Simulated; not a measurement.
## Geometry relaxation, with input and output: Cd3Re (part 1 of 2)

The run: geometry relaxation of Cd3Re (8 atoms in the cell). Method and program: DFT PBE, scalar-relativistic, plane waves, PAW, no spin polarisation.

The structure was made by swapping elements on the sites of another compound; it need not be a known phase. It belongs to a series of runs on one base structure; here: A15 type (Pm-3n, No. 223). Figures and captions count atoms from 1; the log counts them from 0 in places.

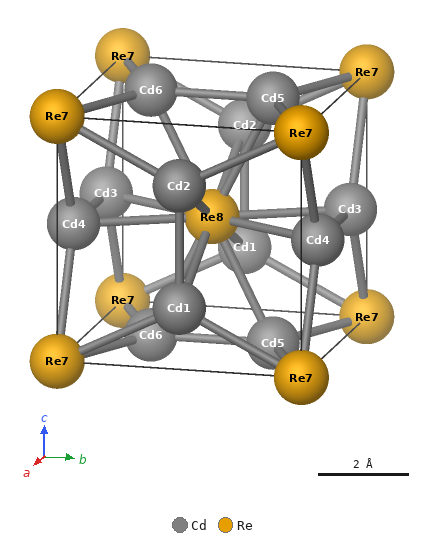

Figure 1. The starting structure (ball-and-stick view of the cell of the calculation, seen slightly off an axis; atoms are numbered from 1 in the order of the input). Near neighbours in the crystal (not all of them lie inside the picture): Cd has 2 Cd at 2.81 Å and 4 Re at 3.15 Å; Re has 12 Cd at 3.15 Å.

**The input**
```yaml
crystal:
  lattice:
    - [5.6264809902, 0.0, 0.0]
    - [0.0, 5.6264809902, 0.0]
    - [0.0, 0.0, 5.6264809902]
  atoms:
    - { symbol: Cd, position: [0.0, 0.5, 0.25] }
    - { symbol: Cd, position: [0.0, 0.5, 0.75] }
    - { symbol: Cd, position: [0.25, 0.0, 0.5] }
    - { symbol: Cd, position: [0.75, 0.0, 0.5] }
    - { symbol: Cd, position: [0.5, 0.75, 0.0] }
    - { symbol: Cd, position: [0.5, 0.25, 0.0] }
    - { symbol: Re, position: [0.0, 0.0, 0.0] }
    - { symbol: Re, position: [0.5, 0.5, 0.5] }
basis:
  ecutwfc: 420
kpoints:
  mp_grid: { grid: [4, 4, 4] }
hamiltonian:
  xc: pbe
scf:
  occupations: { method: gaussian, width: 0.1 }
  lower_state_search: "off"
output:
  forces: true
  stress: true
  eigenvalues: true
relax:
  adjacent_minimum: "off"
  f_tol: 0.04
  max_steps: 70
  cell: { stress_tol: 0.4 }
```

Run on 1 thread of Intel Xeon (Granite Rapids), 192 GiB of memory available, shared host.

Command:
```bash
dft run input.yaml --threads 1 --pin off --max-ram 2560MiB --backend cpu --events-out ev --progress --plain --runs-dir out
```

**Output**
```
Engine: dft, x86_64-unknown-linux-gnu
Pseudopotentials: kind: paw
Pseudopotential: Cd, paw, valence charge 20, recommended cutoff 420 eV (normal), Cd.paw
Pseudopotential: Re, paw, valence charge 15, recommended cutoff 420 eV (normal), Re.paw
Functional definition: PBE
  parameter kappa = 0.804
  parameter beta = 0.06672455060314922
  exchange = pbe_x(kappa = kappa, mu = beta*pi^2/3)
  correlation = pbe_c(beta = beta)
Crystal: 8 atoms, lattice volume = 178.119 Å³
Basis set: ecut = 420 eV, 3431 PW (Γ), exchange–correlation on 80×80×80 points (8 copies of the dense FFT grid, shifted against one another)
Bands: 90, of which v1, the nominal top of the filled ones, is band 75 counted from 1 (74 counted from 0)
Symmetry: 48 space group operations
Space group: Pm-3n (ITA 223), of the structure as read, at distance tolerance 5.6e-5 Å
k-points: 10 of 64
Non-local potential: Cd, projectors of the file, l = 0: 3, l = 1: 2, l = 2: 2, l = 3: 1
Non-local potential: Re, projectors of the file, l = 0: 3, l = 1: 2, l = 2: 2, l = 3: 1
PAW form: soft (Blöchl's): semilocal exchange-correlation on the pseudo side does not see the compensation charge
PAW one-centre angular grid: Cd, 590 points (default); XC on 64 Gauss nodes
PAW one-centre angular grid: Re, 590 points (default); XC on 64 Gauss nodes
Initial density: superposition of atomic densities (neutral atoms: chi_scale 0, normalization atom), corrected by the library's trained network
Initial wavefunctions: pseudopotential atomic-orbital guess
Functional: x = pbe(κ = 0.804, μ = 0.2195149727645171), c = pbe(β = 0.06672455060314922)
SCF iter   1: F=—  HF=-71255.496774 eV  |F-HF|=—  |Δ(HF+E_count)|=         —  Δρ=1.13e-2  dr2=1.42e-1  ethr=1.77e-3  ⟨swp⟩=5.3  Hψ=2919  notcnv=0  defer=24
preconditioner: auto → Kerker (q_TF=auto, 2.651 Å⁻¹)  [metal: Δε(μ)=0.037 eV  Ē_g=10.133 eV  σ=0.100 eV  W_gap=0.20  n_scr=56 (ndim 8)  ℏωp=25.8 eV  f_vac=0.000  D(μ)=12.04/eV (n_scr^D=122)]
SCF iter   2: F=—  HF=-71255.486503 eV  |F-HF|=—  |Δ(HF+E_count)|=   1.03e-2  Δρ=6.13e-3  dr2=4.31e-2  ethr=9.48e-5  ⟨swp⟩=1.0  Hψ=1040  notcnv=0  defer=28
SCF iter   3: F=—  HF=-71255.482306 eV  |F-HF|=—  |Δ(HF+E_count)|=   4.20e-3  Δρ=4.91e-4  dr2=2.97e-4  ethr=2.87e-5  ⟨swp⟩=2.0  Hψ=910  notcnv=0  defer=28
SCF iter   4: F=—  HF=-71255.482343 eV  |F-HF|=—  |Δ(HF+E_count)|=   3.78e-5  Δρ=1.76e-4  dr2=4.60e-5  ethr=1.98e-7  ⟨swp⟩=2.0  Hψ=1329  notcnv=0  defer=28
SCF iter   5: F=—  HF=-71255.482559 eV  |F-HF|=—  |Δ(HF+E_count)|=   2.15e-4  Δρ=4.20e-5  dr2=4.09e-6  ethr=3.06e-8  ⟨swp⟩=2.4  Hψ=1437  notcnv=0  defer=28
SCF iter   6: F=—  HF=-71255.482559 eV  |F-HF|=—  |Δ(HF+E_count)|=   1.31e-8  Δρ=2.01e-5  dr2=8.40e-7  ethr=2.73e-9  ⟨swp⟩=2.1  Hψ=1019  notcnv=0  defer=28
SCF iter   7: F=-71255.482559 eV  HF=-71255.482559 eV  |F-HF|=2.12e-8  |Δ(HF+E_count)|=   2.29e-8  Δρ=4.67e-6  dr2=5.63e-8  ethr=6.67e-11  ⟨swp⟩=7.8  Hψ=3643  notcnv=0
SCF 1 converged in 7 iterations: F = -71255.482559 eV  dr2 = 5.63e-8
  greatest PAW one-centre occupation: 1.000 electrons in one spin orbital (limit 2), on the Cd atom at site 5 (counted from 0), in its partial waves of l = 0
relax step   1: F+E_penalty+E_count = -71255.48255863 eV  Δ(F+E_penalty+E_count) = +0.000e0 eV  max|allowed force component| = 1.475e-17 eV/Å  Δτ_max = 0.0000 Å  P = -8.483 GPa  Ω = 178.119 Å³  (7 SCF iters, dr2 threshold 1.00e-7 eV, accepted)
Crystal: 8 atoms, lattice volume = 153.319 Å³
Basis set: ecut = 420 eV, 2945 PW (Γ), exchange–correlation on 80×80×80 points (8 copies of the dense FFT grid, shifted against one another)
Initial density: handed on by an earlier stage of this run
Initial wavefunctions: those handed on with the density
iter 1 solved again at ethr=5.03e-4 eV; its pass at ethr=3.10e-3 eV (dr2=7.55e-1 eV) is discarded
SCF iter   1: F=—  HF=-71256.196533 eV  |F-HF|=—  |Δ(HF+E_count)|=         —  Δρ=1.43e-2  dr2=7.61e-1  ethr=5.03e-4  ⟨swp⟩=1.9  Hψ=3769  notcnv=0
preconditioner: auto → Kerker (q_TF=auto, 2.718 Å⁻¹)  [metal: Δε(μ)=0.021 eV  Ē_g=10.826 eV  σ=0.100 eV  W_gap=0.12  n_scr=56 (ndim 8)  ℏωp=27.8 eV  f_vac=0.000  D(μ)=13.64/eV (n_scr^D=170)]
SCF iter   2: F=—  HF=-71256.110226 eV  |F-HF|=—  |Δ(HF+E_count)|=   8.63e-2  Δρ=7.35e-3  dr2=2.41e-1  ethr=5.03e-4  ⟨swp⟩=1.0  Hψ=900  notcnv=0
SCF iter   3: F=—  HF=-71256.072174 eV  |F-HF|=—  |Δ(HF+E_count)|=   3.81e-2  Δρ=1.46e-3  dr2=3.02e-3  ethr=1.61e-4  ⟨swp⟩=1.4  Hψ=1005  notcnv=0
SCF iter   4: F=—  HF=-71256.071783 eV  |F-HF|=—  |Δ(HF+E_count)|=   3.91e-4  Δρ=6.26e-4  dr2=4.12e-4  ethr=2.02e-6  ⟨swp⟩=2.4  Hψ=1286  notcnv=0
SCF iter   5: F=—  HF=-71256.071799 eV  |F-HF|=—  |Δ(HF+E_count)|=   1.64e-5  Δρ=1.40e-4  dr2=4.11e-5  ethr=2.75e-7  ⟨swp⟩=2.1  Hψ=1344  notcnv=0
SCF iter   6: F=—  HF=-71256.071797 eV  |F-HF|=—  |Δ(HF+E_count)|=   1.95e-6  Δρ=5.32e-5  dr2=8.78e-6  ethr=2.74e-8  ⟨swp⟩=2.3  Hψ=1223  notcnv=0
SCF iter   7: F=-71256.071796 eV  HF=-71256.071796 eV  |F-HF|=4.62e-8  |Δ(HF+E_count)|=   9.72e-7  Δρ=7.35e-6  dr2=1.02e-7  ethr=5.33e-10  ⟨swp⟩=7.1  Hψ=3574  notcnv=0
SCF 2 converged in 7 iterations: F = -71256.071796 eV  dr2 = 1.02e-7
relax step   2: F+E_penalty+E_count = -71256.07179625 eV  Δ(F+E_penalty+E_count) = -5.892e-1 eV  max|allowed force component| = 1.901e-17 eV/Å  Δτ_max = 0.0000 Å  P = +2.809 GPa  Ω = 153.319 Å³  energy of the carried Pulay correction = +1.135e-2 eV  (7 SCF iters, dr2 threshold 8.00e-7 eV, accepted)
Crystal: 8 atoms, lattice volume = 158.817 Å³
Basis set: ecut = 420 eV, 3071 PW (Γ), exchange–correlation on 80×80×80 points (8 copies of the dense FFT grid, shifted against one another)
iter 1 solved again at ethr=5.46e-5 eV; its pass at ethr=3.10e-3 eV (dr2=8.20e-2 eV) is discarded
SCF iter   1: F=—  HF=-71256.114758 eV  |F-HF|=—  |Δ(HF+E_count)|=         —  Δρ=4.49e-3  dr2=8.23e-2  ethr=5.46e-5  ⟨swp⟩=2.0  Hψ=3500  notcnv=0
preconditioner: auto → Kerker (q_TF=auto, 2.702 Å⁻¹)  [metal: Δε(μ)=0.040 eV  Ē_g=10.845 eV  σ=0.100 eV  W_gap=0.22  n_scr=56 (ndim 8)  ℏωp=27.3 eV  f_vac=0.000  D(μ)=14.27/eV (n_scr^D=178)]
SCF iter   2: F=—  HF=-71256.106481 eV  |F-HF|=—  |Δ(HF+E_count)|=   8.28e-3  Δρ=2.27e-3  dr2=2.46e-2  ethr=5.46e-5  ⟨swp⟩=1.0  Hψ=900  notcnv=0
SCF iter   3: F=—  HF=-71256.103068 eV  |F-HF|=—  |Δ(HF+E_count)|=   3.41e-3  Δρ=3.96e-4  dr2=2.44e-4  ethr=1.64e-5  ⟨swp⟩=1.9  Hψ=945  notcnv=0
SCF iter   4: F=—  HF=-71256.103172 eV  |F-HF|=—  |Δ(HF+E_count)|=   1.04e-4  Δρ=1.62e-4  dr2=2.90e-5  ethr=1.62e-7  ⟨swp⟩=2.5  Hψ=1294  notcnv=0
SCF iter   5: F=—  HF=-71256.103167 eV  |F-HF|=—  |Δ(HF+E_count)|=   5.53e-6  Δρ=3.73e-5  dr2=2.72e-6  ethr=1.93e-8  ⟨swp⟩=2.1  Hψ=1377  notcnv=0
SCF iter   6: F=-71256.103166 eV  HF=-71256.103166 eV  |F-HF|=2.39e-7  |Δ(HF+E_count)|=   1.38e-7  Δρ=1.06e-5  dr2=3.25e-7  ethr=5.33e-10  ⟨swp⟩=5.5  Hψ=3190  notcnv=0
SCF 3 converged in 6 iterations: F = -71256.103166 eV  dr2 = 3.25e-7
relax step   3: F+E_penalty+E_count = -71256.10316618 eV  Δ(F+E_penalty+E_count) = -3.137e-2 eV  max|allowed force component| = 2.790e-17 eV/Å  Δτ_max = 0.0000 Å  P = -0.703 GPa  Ω = 158.817 Å³  energy of the carried Pulay correction = +8.691e-3 eV  (6 SCF iters, dr2 threshold 8.00e-7 eV, accepted)
Crystal: 8 atoms, lattice volume = 157.649 Å³
iter 1 solved again at ethr=2.04e-6 eV; its pass at ethr=3.10e-3 eV (dr2=3.06e-3 eV) is discarded
SCF iter   1: F=—  HF=-71256.106720 eV  |F-HF|=—  |Δ(HF+E_count)|=         —  Δρ=9.26e-4  dr2=3.43e-3  ethr=2.04e-6  ⟨swp⟩=2.2  Hψ=3478  notcnv=0
preconditioner: auto → Kerker (q_TF=auto, 2.706 Å⁻¹)  [metal: Δε(μ)=0.017 eV  Ē_g=10.829 eV  σ=0.100 eV  W_gap=0.10  n_scr=56 (ndim 8)  ℏωp=27.4 eV  f_vac=0.000  D(μ)=15.09/eV (n_scr^D=178)]
SCF iter   2: F=—  HF=-71256.106354 eV  |F-HF|=—  |Δ(HF+E_count)|=   3.66e-4  Δρ=4.61e-4  dr2=9.99e-4  ethr=2.04e-6  ⟨swp⟩=1.0  Hψ=900  notcnv=0
SCF iter   3: F=—  HF=-71256.106189 eV  |F-HF|=—  |Δ(HF+E_count)|=   1.65e-4  Δρ=8.53e-5  dr2=1.91e-5  ethr=6.66e-7  ⟨swp⟩=1.8  Hψ=939  notcnv=0
SCF iter   4: F=—  HF=-71256.106363 eV  |F-HF|=—  |Δ(HF+E_count)|=   1.74e-4  Δρ=3.81e-5  dr2=1.52e-6  ethr=1.28e-8  ⟨swp⟩=2.0  Hψ=1265  notcnv=0
iter 5 did not close the SCF: its close was put off for the readings that it lacked (scf_convergence_deferred on its scf_iter line)
SCF iter   5: F=-71256.106363 eV  HF=-71256.106363 eV  |F-HF|=1.76e-9  |Δ(HF+E_count)|=   2.95e-7  Δρ=5.96e-6  dr2=4.99e-8  ethr=1.01e-9  ⟨swp⟩=2.0  Hψ=1392  notcnv=0
SCF iter   6: F=-71256.106363 eV  HF=-71256.106363 eV  |F-HF|=7.71e-10  |Δ(HF+E_count)|=   3.38e-9  Δρ=1.32e-6  dr2=3.15e-9  ethr=3.33e-11  ⟨swp⟩=1.6  Hψ=2263  notcnv=0
SCF 4 converged in 6 iterations: F = -71256.106363 eV  dr2 = 3.15e-9
  greatest PAW one-centre occupation: 1.000 electrons in one spin orbital (limit 2), on the Cd atom at site 3 (counted from 0), in its partial waves of l = 0
relax step   4: F+E_penalty+E_count = -71256.10636316 eV  Δ(F+E_penalty+E_count) = -3.197e-3 eV  max|allowed force component| = 4.684e-17 eV/Å  Δτ_max = 0.0000 Å  P = -0.017 GPa  Ω = 157.649 Å³  energy of the carried Pulay correction = +9.249e-3 eV  (6 SCF iters, dr2 threshold 8.00e-7 eV, accepted)
Initial wavefunctions: pseudopotential atomic-orbital guess (no wavefunctions were taken with the density)
iter 1 solved again at ethr=4.46e-8 eV; its pass at ethr=3.10e-3 eV (dr2=6.69e-5 eV) is discarded
SCF iter   1: F=—  HF=-71256.096697 eV  |F-HF|=—  |Δ(HF+E_count)|=         —  Δρ=3.76e-4  dr2=3.45e-5  ethr=4.46e-8  ⟨swp⟩=3.0  Hψ=5145  notcnv=0
preconditioner: auto → Kerker (q_TF=auto, 2.706 Å⁻¹)  [metal: Δε(μ)=0.016 eV  Ē_g=10.839 eV  σ=0.100 eV  W_gap=0.09  n_scr=56 (ndim 8)  ℏωp=27.4 eV  f_vac=0.000  D(μ)=15.06/eV (n_scr^D=178)]
SCF iter   2: F=—  HF=-71256.096817 eV  |F-HF|=—  |Δ(HF+E_count)|=   1.20e-4  Δρ=1.86e-4  dr2=9.52e-6  ethr=2.30e-8  ⟨swp⟩=2.1  Hψ=1408  notcnv=0
SCF iter   3: F=—  HF=-71256.096895 eV  |F-HF|=—  |Δ(HF+E_count)|=   7.80e-5  Δρ=4.37e-5  dr2=9.37e-7  ethr=6.35e-9  ⟨swp⟩=2.0  Hψ=1510  notcnv=0
SCF iter   4: F=—  HF=-71256.096896 eV  |F-HF|=—  |Δ(HF+E_count)|=   2.33e-7  Δρ=3.58e-6  dr2=9.72e-9  ethr=6.25e-10  ⟨swp⟩=2.0  Hψ=1557  notcnv=0
iter 5 did not close the SCF: its close was put off for the readings that it lacked (scf_convergence_deferred on its scf_iter line)
SCF iter   5: F=-71256.096896 eV  HF=-71256.096896 eV  |F-HF|=2.91e-11  |Δ(HF+E_count)|=   4.10e-9  Δρ=3.42e-7  dr2=1.23e-10  ethr=6.48e-12  ⟨swp⟩=2.0  Hψ=1625  notcnv=0
SCF iter   6: F=-71256.096896 eV  HF=-71256.096896 eV  |F-HF|=1.46e-11  |Δ(HF+E_count)|=  1.46e-11  Δρ=1.01e-7  dr2=1.81e-11  ethr=1.00e-12  ⟨swp⟩=1.6  Hψ=1855  notcnv=0
SCF 5 converged in 6 iterations: F = -71256.096896 eV  dr2 = 1.81e-11
relax step   5: F+E_penalty+E_count = -71256.09689565 eV  Δ(F+E_penalty+E_count) = +9.468e-3 eV  max|allowed force component| = 3.806e-17 eV/Å  Δτ_max = 0.0000 Å  P = -0.027 GPa  Ω = 157.649 Å³  stress off target by 2.70e-2 GPa  SCF on the basis re-selected at this cell (its energy is not comparable with the rows above)  (6 SCF iters)
```

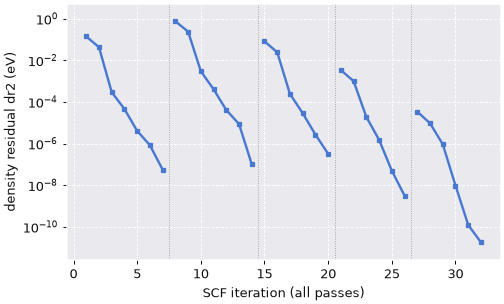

Figure 2. Convergence of the self-consistent field: density residual dr2 against the SCF iteration. The dotted lines part the SCF passes of the relaxation: geometry steps, rejected trials and re-solves on a re-selected basis. The 5 passes take 6 to 7 iterations each, 32 in all.

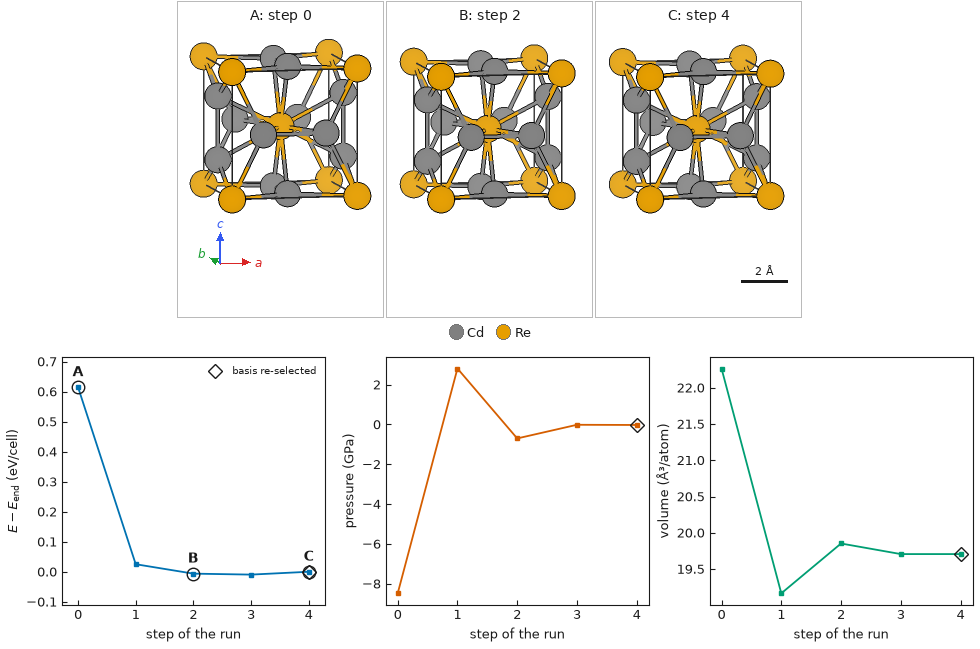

Figure 3. Frames of the relaxation (ball-and-stick view of the cell of the calculation, seen slightly off an axis) above the curves, on which the letters mark them (the first geometry is step 0 here and step 1 in the log).

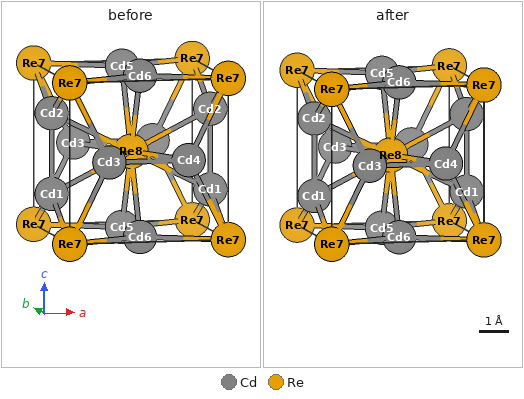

Figure 4. Before (left) and after (right) the relaxation, at one scale (ball-and-stick view of the cell of the calculation, seen slightly off an axis). After 3 geometry steps the energy has fallen by 0.624 eV per cell of the calculation. All forces vanish by symmetry, so only the cell relaxes. Pressure: −8.48 GPa at the start and −0.03 GPa at the end. The atoms keep their places relative to the cell (all moves are under 0.005 Å). Cell: a = b = c 5.626 → 5.402 Å (−4.0 %). Volume −11.5 %. Among the contacts that change: Cd1–Re7 3.145 → 3.020 Å, Cd1–Cd2 2.813 → 2.701 Å. The space group stays Pm-3n (No. 223). A last SCF at the same geometry on a re-selected plane-wave basis shifts the energy by +9.5 meV per cell of the calculation. (Atoms are counted from 1 in the order of the input.)

Timing: the PBE cell relaxation behind this (8 atoms in its input) needed 27 s on one thread of Intel Xeon 6975P-C (Granite Rapids). The machine was shared with other jobs. The program was a development build.
